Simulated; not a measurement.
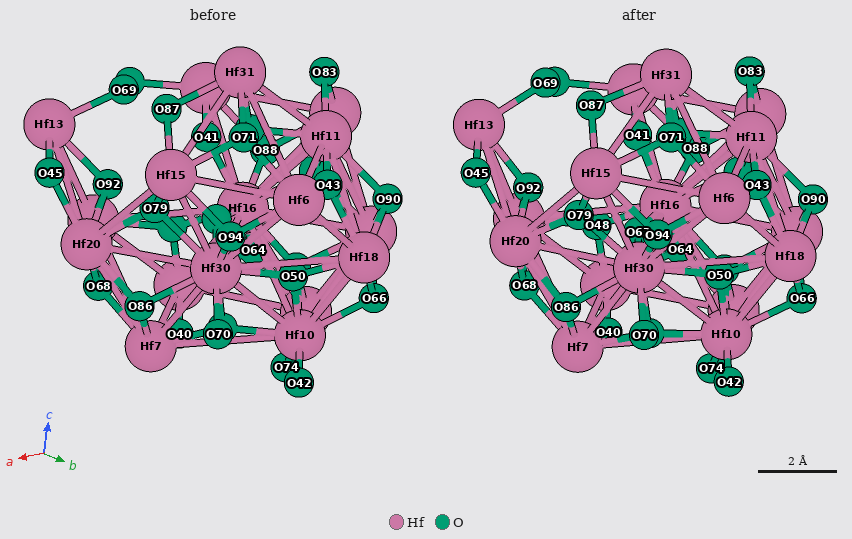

The structure of a defect cell of composition Hf31O64 (cell charge −4) before (left) and after (right) a relaxation, at one scale.

The picture is a ball-and-stick view of the atoms within 5.0 Å of the atom that moves most (axes of the cell of the calculation (origin shifted)), seen from a free direction.

The calculation used an electronic-structure code, DFT, PBEsol, PAW, plane waves. (plane-wave cutoff 420 eV; k-point mesh 1 × 1 × 1; mesh shifted by (0.25, 0.25, 0.25); collinear spin; atoms relaxed in a fixed cell; force threshold 0.03 eV/Å; at most 80 steps)

Question: Describe what moved and what it gained.

Answer: Over 5 geometry steps the energy falls by 4.959 eV per cell of the calculation. The largest force component goes from 3.9 to 0.01 eV/Å. The atom that moves furthest is an O atom (0.37 Å roughly along [0 −1 −3]). Largest moves by element: O 0.37 Å, Hf 0.16 Å. The cell stays as it was. Near-neighbour distances that change, for instance: Hf–O 2.095 → 2.274 Å, Hf–O 2.167 → 2.337 Å, Hf–O 2.133 → 1.974 Å, Hf–O 2.202 → 2.058 Å. Bond angles that change, for instance: Hf–O–Hf 145.1° → 156.9°, Hf–O–Hf 103.7° → 111.7°, Hf–O–Hf 110.1° → 116.8°. The program noted that the starting moments weren't kept. The run took about 24 s of wall time on a shared GPU.

Limits of the set-up: the cell is charged, on a uniform background, and energies carry no finite-size correction.
